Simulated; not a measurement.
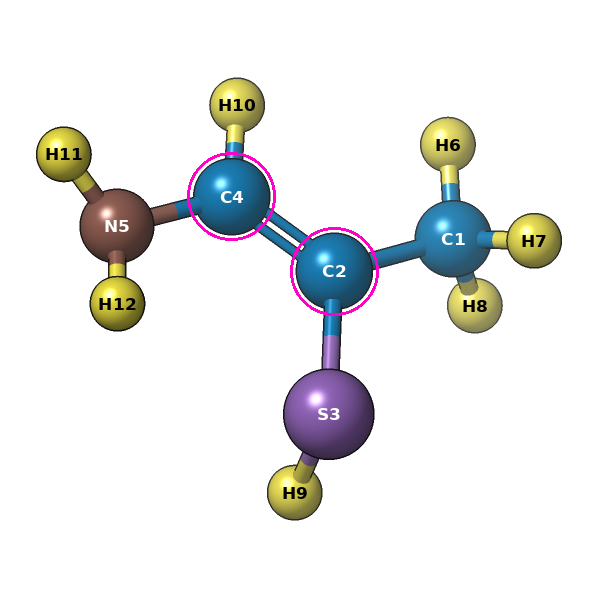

Atoms fade into the background with distance from the viewer. Circles mark the stereogenic atoms. The computed structure is the end point of a PBE-D4/def2-SVP optimisation. No frequency run is at hand to confirm it as a minimum.

Question: What are the Cahn–Ingold–Prelog descriptors?

Answer: C2=C4: Z.

Question: Give a SMILES with the stereochemistry.

Answer: C/C(S)=C/N

Time and hardware: the calculation behind this (12 atoms in its input) took 20 s of wall time on 4 threads of Arm Neoverse V1. The host was shared with other jobs. The program was a development build.
